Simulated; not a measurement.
# A two-dimensional sheet of ZnO of the antiPbO type: thickness against lattice constant, part 2 of 4

A grid of calculations on a two-dimensional sheet of ZnO of the antiPbO type (4 atoms in the cell), to see where the energy is lowest and how it rises around there.

DFT PBE+D3(BJ), scalar-relativistic, plane waves, PAW.

**4. Relaxing cell and atoms**

File input.yaml:

```yaml
crystal:
  lattice:
    - [3.8869863467, 0.0, 0.0]
    - [0.0, 3.8869863467, 0.0]
    - [0.0, 0.0, 30.0]
  atoms:
    - { symbol: Zn, position: [0.0, 0.0, 0.5] }
    - { symbol: Zn, position: [0.5, 0.5, 0.5] }
    - { symbol: O, position: [0.0, 0.5, 0.5179097675] }
    - { symbol: O, position: [0.5, 0.0, 0.4820902325] }
  periodic: [true, true, false]
basis:
  ecutwfc: 420
kpoints:
  mp_grid: { grid: [8, 8, 1] }
hamiltonian:
  xc: pbe
  pseudopotentials: { kind: paw, paw: { folder: soft_1 } }
  dispersion: d3bj
scf:
  occupations: { method: gaussian, width: 0.02 }
output:
  forces: true
  stress: true
  eigenvalues: true
  write_density: true
  write_potential: true
  elf: true
  volumetric_format: npy
relax:
  adjacent_minimum: "off"
  f_tol: 0.005
  max_steps: 80
  cell: { stress_2d_tol: 0.02 }
```

Launch:

```sh
dft run input.yaml --threads 1 --pin off --max-ram 3072MiB --backend cpu --events-out ev --progress --plain --runs-dir out
```

Standard output, shortened:

```text
Warning: RAYON_NUM_THREADS=1 ignored (pool sized by the plan → 1); use --threads N
[...]
Pseudopotentials: kind: paw
Pseudopotential: Zn, paw, valence charge 12, recommended cutoff 420 eV (normal), <dir>
Pseudopotential: O, paw, valence charge 6, recommended cutoff 420 eV (normal), <dir>
Functional definition: PBE
[...]
Crystal: 4 atoms, lattice volume = 453.260 Å³
Basis set: ecut = 420 eV, 8949 PW (Γ), exchange–correlation on 54×54×432 points (8 copies of the dense FFT grid, shifted against one another)
Bands: 22, of which v1, the nominal top of the filled ones, is band 18 counted from 1 (17 counted from 0)
[...]
WARN: The output density's exchange-correlation potential varies sharply where the density is thin. Do not read a vacuum level from v_tot or v_xc, or from such a field of the output density. On a cell that repeats whose density bears no net charge and no dipole along the vacuum's axis use [...]
[... band rows left out ...]
[...]
  ° read free of the cell's end (the report's vacuum.weakly_bound_levels)
--- Relaxed structure (1 steps of the walk, 1 accepted, 1 SCFs on fresh bases) ---
  F+E_penalty+E_count = -7772.70426381 eV   max|allowed force component| = 4.060e-4 eV/Å   (the final SCF, on the basis selected at the relaxed cell)
  cell:  # Å, volume = 453.2599 Å³
    - [3.8869863467, 0.0, 0.0]
    - [0.0, 3.8869863467, 0.0]
    - [0.0, 0.0, 30.0]
  atoms:
    - { symbol: Zn, position: [0.0, 0.0, 0.5] }
    - { symbol: Zn, position: [0.49999999999999994, 0.49999999999999994, 0.5] }
    - { symbol: O, position: [0.0, 0.49999999999999994, 0.5179097675] }
    - { symbol: O, position: [0.49999999999999994, 0.0, 0.4820902325] }
```

It took 18 s on 1 thread of Intel Xeon 6975P-C (Granite Rapids), shared host; peak memory 0.65 GiB.

The steps of the relaxation:

```csv
step,energy from step 1 (eV/cell),largest force component (eV/Å),pressure (GPa),volume (Å³)
1,0.0000,0.0004,n/a,453.26
2,0.0000,0.0004,n/a,453.26
```

Step 1 is the start. Step 2 repeats the geometry before it on a plane-wave basis chosen anew for that cell, so its energy need not be comparable with the rows above.

|  | before | after | change |
| --- | --- | --- | --- |
| a (Å) | 3.887 | 3.887 | 0.0 % |
| b (Å) | 3.887 | 3.887 | 0.0 % |
| shortest distance (Å) | 2.016 | 2.016 | 0.0 % |
| space group (0.01 Å) | P4/nmm | P4/nmm | same |

The run keeps the 16 symmetry operations of the start, so it could not have lowered the symmetry.

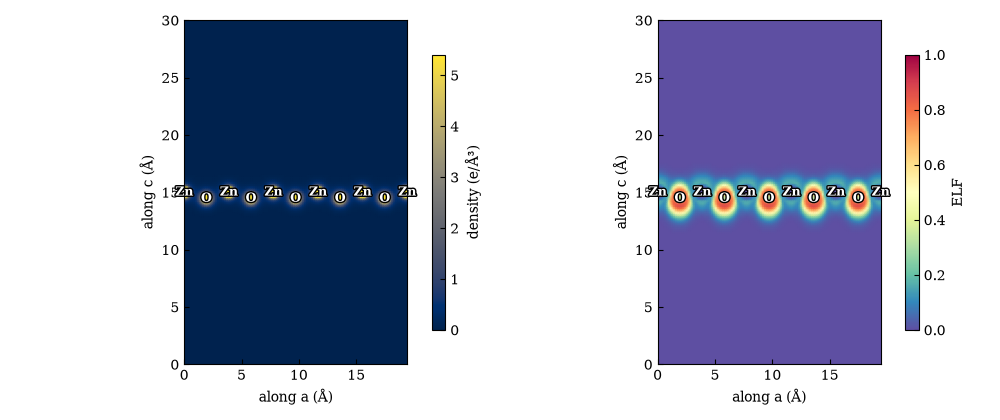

Density (left) and ELF (right) in a lattice plane of the grid's cell (edges 3.89 and 30.00 Å, at 0.000 of the third edge), which holds Zn and O. Only atoms in the plane are labelled; the density scale stops at 5.41 e/Å³. Both are smooth fields of the valence electrons: close to the nuclei they are not physical.

The highest ELF values outside the cores: 0.86 beside O, off the lines to its neighbours, 0.7 Å from O; 0.81 in the shell around O, 0.6 Å from O.

**5. The grid**

Atoms count from 1 in the order of the input.

The lattice constant and the thickness of a sheet are varied, nothing relaxed.

The axes are (1) lattice constant a of the sheet (both vectors scaled alike): 7 values from 3.576 to 4.198 Å; (2) thickness: height of O3 above O4, all heights scaled alike: 7 values from 0.963 to 1.186 Å.

Nothing else is relaxed. Points are written as (first, second).

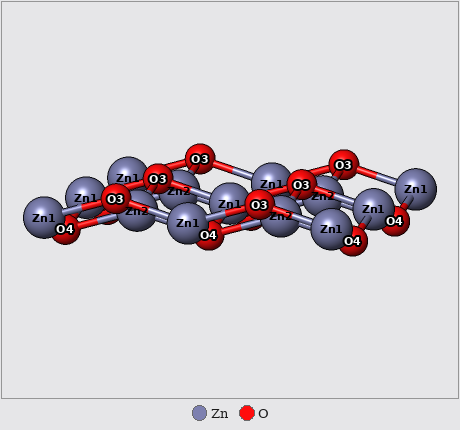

The geometry at (3.783 Å, 1.112 Å).

Of the runs on the grid, 8 are shown in the steps below; the others differ only in the two coordinates.

**6. Grid point (3.783 Å, 1.112 Å)**

Along c the cell is not periodic, so the sheet has no images above or below.

File input.yaml:

```yaml
crystal:
  lattice:
    - [3.783, 0.0, 0.0]
    - [0.0, 3.783, 0.0]
    - [0.0, 0.0, 30.0]
  atoms:
    - { symbol: Zn, position: [0.0, 0.0, 0.5] }
    - { symbol: Zn, position: [0.5, 0.5, 0.5] }
    - { symbol: O, position: [0.0, 0.5, 0.5185333333] }
    - { symbol: O, position: [0.5, 0.0, 0.4814666667] }
  periodic: [true, true, false]
basis:
  ecutwfc: 420
kpoints:
  mp_grid: { grid: [8, 8, 1] }
hamiltonian:
  xc: pbe
  pseudopotentials: { kind: paw, paw: { folder: soft_1 } }
  dispersion: d3bj
scf:
  occupations: { method: gaussian, width: 0.02 }
output:
  forces: true
  stress: true
  eigenvalues: true
```

Launch:

```sh
dft run input.yaml --threads 1 --pin off --max-ram 3072MiB --backend cpu --events-out ev --progress --plain --runs-dir out
```

Standard output:

```text
Warning: RAYON_NUM_THREADS=1 ignored (pool sized by the plan → 1); use --threads N
Engine: dft, x86_64-unknown-linux-gnu
Pseudopotentials: kind: paw
Pseudopotential: Zn, paw, valence charge 12, recommended cutoff 420 eV (normal), <dir>
Pseudopotential: O, paw, valence charge 6, recommended cutoff 420 eV (normal), <dir>
Functional definition: PBE
  parameter kappa = 0.804
  parameter beta = 0.06672455060314922
  exchange = pbe_x(kappa = kappa, mu = beta*pi^2/3)
  correlation = pbe_c(beta = beta)
Crystal: 4 atoms, lattice volume = 429.333 Å³
Basis set: ecut = 420 eV, 8317 PW (Γ), exchange–correlation on 54×54×432 points (8 copies of the dense FFT grid, shifted against one another)
Bands: 22, of which v1, the nominal top of the filled ones, is band 18 counted from 1 (17 counted from 0)
Symmetry: 16 space group operations
Space group: P4/nmm (ITA 129), of the structure as read, at distance tolerance 7.5e-5 Å
k-points: 15 of 64
Non-local potential: Zn, projectors of the file, l = 0: 2, l = 1: 2, l = 2: 3, l = 3: 1
Non-local potential: O, projectors of the file, l = 0: 2, l = 1: 2, l = 2: 1
PAW form: soft (Blöchl's): semilocal exchange-correlation on the pseudo side does not see the compensation charge
PAW one-centre angular grid: Zn, 590 points (default); XC on 64 Gauss nodes
PAW one-centre angular grid: O, 110 points (default); XC on 64 Gauss nodes
Initial density: superposition of atomic densities (neutral atoms: chi_scale 0, normalization atom)
Initial wavefunctions: pseudopotential atomic-orbital guess
Functional: x = pbe(κ = 0.804, μ = 0.2195149727645171), c = pbe(β = 0.06672455060314922)
SCF iter   1: F=—  HF=-7776.418030 eV  |F-HF|=—  |Δ(HF+E_count)|=         —  Δρ=5.32e-2  dr2=1.35e1  ethr=3.10e-3  ⟨swp⟩=12.7  Hψ=2661  notcnv=0
preconditioner: auto → Resta (q_TF=auto, 1.805 Å⁻¹)  ε∞=1.8  [insulator: Δε(μ)=3.152 eV  Ē_g=11.925 eV  σ=0.020 eV  W_gap=1.00  n_scr=44 (ndim 8)  ℏωp=10.8 eV  f_vac=0.841  D(μ)=0.00/eV (n_scr^D=0)  ε∞_Penn≈1.8  vacuum switching on, ρ_ref=1.0e-2 e/Å³]
SCF iter   2: F=—  HF=-7773.297304 eV  |F-HF|=—  |Δ(HF+E_count)|=    3.12e0  Δρ=3.48e-2  dr2=2.65e0  ethr=3.10e-3  ⟨swp⟩=5.1  Hψ=1144  notcnv=0
SCF iter   3: F=—  HF=-7772.654280 eV  |F-HF|=—  |Δ(HF+E_count)|=   6.43e-1  Δρ=7.86e-3  dr2=1.91e-1  ethr=3.10e-3  ⟨swp⟩=3.3  Hψ=879  notcnv=0
SCF iter   4: F=—  HF=-7772.632951 eV  |F-HF|=—  |Δ(HF+E_count)|=   2.13e-2  Δρ=5.76e-3  dr2=6.71e-2  ethr=5.30e-4  ⟨swp⟩=3.3  Hψ=1009  notcnv=0
SCF iter   5: F=—  HF=-7772.607292 eV  |F-HF|=—  |Δ(HF+E_count)|=   2.57e-2  Δρ=1.11e-3  dr2=4.59e-3  ethr=1.86e-4  ⟨swp⟩=3.3  Hψ=658  notcnv=0
SCF iter   6: F=—  HF=-7772.606178 eV  |F-HF|=—  |Δ(HF+E_count)|=   1.11e-3  Δρ=4.09e-4  dr2=1.06e-3  ethr=1.28e-5  ⟨swp⟩=4.0  Hψ=1010  notcnv=0
SCF iter   7: F=—  HF=-7772.605954 eV  |F-HF|=—  |Δ(HF+E_count)|=   2.24e-4  Δρ=1.43e-4  dr2=1.22e-4  ethr=2.94e-6  ⟨swp⟩=2.7  Hψ=590  notcnv=0
SCF iter   8: F=—  HF=-7772.605926 eV  |F-HF|=—  |Δ(HF+E_count)|=   2.81e-5  Δρ=1.18e-5  dr2=5.43e-7  ethr=3.39e-7  ⟨swp⟩=2.9  Hψ=742  notcnv=0
SCF iter   9: F=—  HF=-7772.605831 eV  |F-HF|=—  |Δ(HF+E_count)|=   9.55e-5  Δρ=2.09e-6  dr2=2.68e-8  ethr=2.78e-10  ⟨swp⟩=12.8  Hψ=2463  notcnv=0
SCF iter  10: F=-7772.605831 eV  HF=-7772.605831 eV  |F-HF|=4.07e-10  |Δ(HF+E_count)|=   4.58e-9  Δρ=3.19e-7  dr2=4.11e-10  ethr=7.46e-11  ⟨swp⟩=3.0  Hψ=1360  notcnv=0
SCF 1 converged in 10 iterations: F = -7772.605831 eV  dr2 = 4.11e-10
SCF converged after 10 iterations
Free energy (F): -7772.605831 eV
Harris-Foulkes:  -7772.605831 eV  (|F-HF|=4.07e-10)
Internal energy: -7772.605831 eV  (E = F + TS)
E sigma→0 (E₀):  -7772.605831 eV
Fermi energy:    -4.784476 eV
--- Per-component energies (eV) ---
  E_band       = -407.862968
  E_kinetic    = 631.531698
  E_local      = -60570.983011  (includes V_loc(G=0)·N_el)
  E_nonlocal   = 1756.105118
  E_hartree    = 29496.490127
  E_xc         = -298.713883
  E_vxc        = -283.005277  (∫ρ·V_xc dr)
  E_paw        = -4126.044454  (= ΣΔE_a)
  E_vpaw       = -934.490369  (= ΣTr[D̂ρ^β])
  E_aug_tail   = 0.001050  (compensation charges beyond the density's cutoff)
  E_ewald      = 25339.427466
  E_disp       = -0.419941  (pairwise vdW)
  E_smearing   = -0.000000  (= −TS)
  E_closure    = 0.000000  (closes the sum)
  Σ components = -7772.605831   (vs F -7772.605831, Δ=0.00e0)
--- Forces (eV/Å), atoms counted from 1 ---
  atom   1  Zn     0.00000000     0.00000000     0.00000000
  atom   2  Zn     0.00000000     0.00000000    -0.00000000
  atom   3  O      0.00000000     0.00000000     0.47434213
  atom   4  O      0.00000000     0.00000000    -0.47434213
  max |Σ_I F_I| component: 5.55e-17 eV/Å
--- 2D stress c σ (N/m, compression-positive) ---
        4.513343       0.000000       0.000000
        0.000000       4.513343       0.000000
        0.000000       0.000000       0.000000
  P = ½ c Tr σ = 4.5133 N/m
--- Band table (eV; the first three rows and the last of 15) ---
  k-point 0: bands = ["-23.8586", "-22.7534", "-11.4508", "-11.4508", "-11.3050", "-11.1517", "-11.0990", "-11.0990", "-10.7872", "-10.5124", "-10.2417", "-9.8702", "-9.4176", "-9.4176", "-7.3999", "-7.0777", "-6.9263", "-6.9263", "-3.7110", "-0.9833 (-0.9833°)", "-0.0739", "-0.0502"]
  k-point 1: bands = ["-23.7965", "-22.7683", "-11.5833", "-11.5245", "-11.3584", "-11.2034", "-11.1581", "-11.0432", "-10.5853", "-10.4291", "-10.3388", "-10.0738", "-9.7268", "-9.1125", "-7.5849", "-6.9620", "-6.8990", "-6.8598", "-3.3333", "-0.9109 (-0.9109°)", "0.1144", "0.1988"]
  k-point 2: bands = ["-23.6249", "-22.8243", "-11.7973", "-11.6593", "-11.6020", "-11.3038", "-11.0394", "-10.8914", "-10.7487", "-10.5812", "-10.3156", "-10.2858", "-9.8378", "-8.6096", "-7.9694", "-7.0796", "-6.7948", "-6.5627", "-2.4474", "-0.7214 (-0.7214°)", "0.5866", "0.6828"]
  k-point 14: bands = ["-22.9294", "-22.9294", "-12.9805", "-12.9805", "-11.7847", "-11.7847", "-11.0904", "-11.0904", "-10.5039", "-10.5039", "-10.4378", "-10.4378", "-9.1550", "-9.1550", "-7.2877", "-7.2877", "-6.2027", "-6.2027", "1.3064", "1.3064", "1.7928", "1.7928"]
  ° read free of the cell's end (the report's vacuum.weakly_bound_levels)
```

Wall time 8.8 s (1 thread of Intel Xeon 6975P-C (Granite Rapids), shared host); peak memory 0.62 GiB.

From the log: gap on the mesh 2.15 eV; ionisation potential 5.86 eV; electron affinity 3.71 eV.

**7. Grid point (3.783 Å, 1.186 Å)**

Edit input.yaml of step 6 so:

```diff
@@ -8,4 +8,4 @@
     - { symbol: Zn, position: [0.5, 0.5, 0.5] }
-    - { symbol: O, position: [0.0, 0.5, 0.5185333333] }
-    - { symbol: O, position: [0.5, 0.0, 0.4814666667] }
+    - { symbol: O, position: [0.0, 0.5, 0.5197666667] }
+    - { symbol: O, position: [0.5, 0.0, 0.4802333333] }
   periodic: [true, true, false]
@@ -25 +25,5 @@
   eigenvalues: true
+  write_density: true
+  write_potential: true
+  elf: true
+  volumetric_format: npy
```

Launch:

```sh
dft run input.yaml --threads 1 --pin off --max-ram 3072MiB --backend cpu --events-out ev --progress --plain --runs-dir out
```

Standard output:

```text
[... 35 lines left out ...]
SCF 1 converged in 10 iterations: F = -7772.635517 eV  dr2 = 9.78e-10
WARN: The output density's exchange-correlation potential varies sharply where the density is thin. Do not read a vacuum level from v_tot or v_xc, or from such a field of the output density. On a cell that repeats whose density bears no net charge and no dipole along the vacuum's axis use v_es (v_loc + v_h of the components); under efield.dipole_correction with no amplitude use v_es + v_field, which holds any external_charges[].barrier, or the levels of the report's work_function block, which leave it out; under a non-zero efield.amplitude the vacuum is tilted and has no level; on a cell that repeats and bears such a dipole with no correction it is tilted too, and efield.dipole_correction with no amplitude gives each side of its ramp a level where efield: is served; in a cell that repeats whose density bears a net charge (total_charge, or a fill off its count) it is curved and has none; of a slab under crystal.periodic whose density bears no net charge use v_es, which has a level on each side, short of where the two are joined; of another it falls or rises all the way out and has none; of a slab beside external_charges read slab_vacuum_level instead, which it has where they leave it neutral. The grid or the basis barely resolves most such structure, and the values can differ between equally converged runs; as a rule a tighter scf.convergence.dr2_threshold does not remove it. Where the density itself ripples (under the LDA too) a higher basis.ecutwfc lessens it. The files hold the spikes' plane waves up to the density's cutoff. Files: v_tot_of_output_density and the like, and their columns of v_z.tsv (output.write_potential); v_xc_of_output_density and the like, and their columns of v_comp_z.tsv (output.write_potential_components). Measured: with its Gaussian average of σ = 0.25 Å subtracted twice, the exchange-correlation potential is over 0.1 eV at 20 of the grid points where the equally averaged density (valence and model cores) is under 1e-3 e/Å³, and 0.161 eV at the most among them, at an averaged density of 1.3e-7 e/Å³. See output.write_potential in the manual, Limitations
SCF converged after 10 iterations
Free energy (F): -7772.635517 eV
Harris-Foulkes:  -7772.635517 eV  (|F-HF|=7.09e-11)
Internal energy: -7772.635517 eV  (E = F + TS)
E sigma→0 (E₀):  -7772.635517 eV
Fermi energy:    -4.925011 eV
--- Per-component energies (eV) ---
  E_band       = -410.981355
  E_kinetic    = 630.619295
  E_local      = -60475.319511  (includes V_loc(G=0)·N_el)
  E_nonlocal   = 1755.923607
  E_hartree    = 29447.404502
  E_xc         = -298.479914
  E_vxc        = -282.683903  (∫ρ·V_xc dr)
  E_paw        = -4125.895666  (= ΣΔE_a)
  E_vpaw       = -934.329063  (= ΣTr[D̂ρ^β])
  E_aug_tail   = 0.001044  (compensation charges beyond the density's cutoff)
  E_ewald      = 25293.530334
  E_disp       = -0.419208  (pairwise vdW)
  E_smearing   = -0.000000  (= −TS)
  E_closure    = 0.000000  (closes the sum)
  Σ components = -7772.635517   (vs F -7772.635517, Δ=0.00e0)
--- Forces (eV/Å), atoms counted from 1 ---
  atom   1  Zn     0.00000000     0.00000000     0.00000000
  atom   2  Zn    -0.00000000     0.00000000    -0.00000000
  atom   3  O      0.00000000     0.00000000     0.32550826
  atom   4  O      0.00000000     0.00000000    -0.32550826
  max |Σ_I F_I| component: 2.52e-29 eV/Å
--- 2D stress c σ (N/m, compression-positive) ---
        3.575229       0.000000       0.000000
        0.000000       3.575229       0.000000
        0.000000       0.000000       0.000000
  P = ½ c Tr σ = 3.5752 N/m
--- Band table (eV; the first three rows and the last of 15) ---
  k-point 0: bands = ["-23.8635", "-22.8061", "-11.5769", "-11.5769", "-11.4163", "-11.2903", "-11.1820", "-11.1820", "-10.9505", "-10.6149", "-10.3521", "-9.9901", "-9.4229", "-9.4229", "-7.5594", "-7.0634", "-6.9643", "-6.9643", "-3.8488", "-1.0551 (-1.0551°)", "-0.1524", "-0.0617"]
  k-point 1: bands = ["-23.8036", "-22.8202", "-11.7016", "-11.6417", "-11.4358", "-11.3205", "-11.2393", "-11.1804", "-10.7010", "-10.5725", "-10.4412", "-10.1759", "-9.7440", "-9.1398", "-7.7339", "-7.0007", "-6.9573", "-6.8596", "-3.4765", "-0.9866 (-0.9866°)", "0.1008", "0.1151"]
  k-point 2: bands = ["-23.6385", "-22.8736", "-11.8916", "-11.7093", "-11.6980", "-11.3830", "-11.1576", "-11.0238", "-10.8311", "-10.6689", "-10.4181", "-10.3885", "-9.9752", "-8.6453", "-8.1232", "-7.1200", "-6.8720", "-6.5897", "-2.6031", "-0.8116 (-0.8116°)", "0.5649", "0.5974"]
  k-point 14: bands = ["-22.9742", "-22.9742", "-12.9748", "-12.9748", "-11.8206", "-11.8206", "-11.1468", "-11.1468", "-10.6169", "-10.6169", "-10.5480", "-10.5480", "-9.2643", "-9.2643", "-7.4432", "-7.4432", "-6.4492", "-6.4492", "1.1007", "1.1007", "1.8713", "1.8713"]
  ° read free of the cell's end (the report's vacuum.weakly_bound_levels)
```

It took 10 s on 1 thread of Intel Xeon 6975P-C (Granite Rapids), shared host; peak memory 0.61 GiB.

Read from this run: gap on the mesh 2.15 eV; ionisation potential 6.00 eV; electron affinity 3.85 eV.

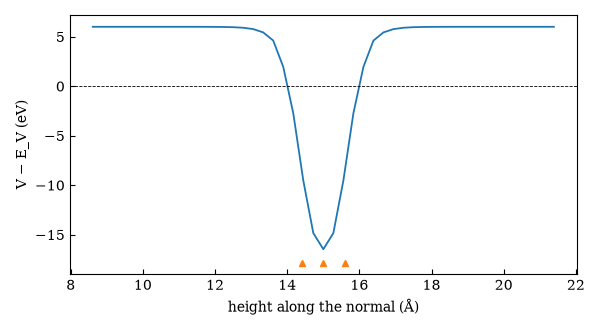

Plane-averaged electrostatic potential energy of an electron across the slab, counted from the valence-band top; triangles mark the atomic planes. The flat parts are the vacuum levels.

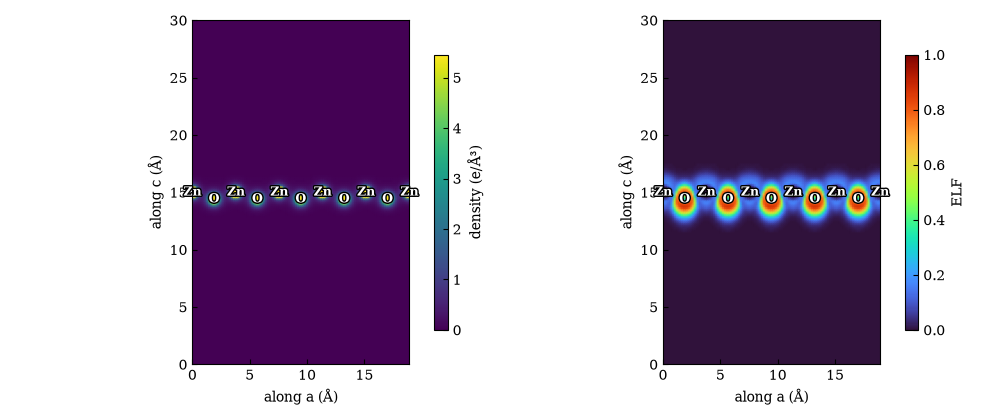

Density (left) and ELF (right) in a lattice plane of the grid's cell (edges 3.78 and 30.00 Å, at 0.000 of the third edge), which holds Zn and O. Only atoms in the plane are labelled; the density scale stops at 5.45 e/Å³. Both are smooth fields of the valence electrons: close to the nuclei they are not physical.

Outside the cores ELF peaks at 0.86 beside O, off the lines to its neighbours, 0.6 Å from O; 0.81 in the shell around O, 0.6 Å from O.

[end of part 2 of 4]
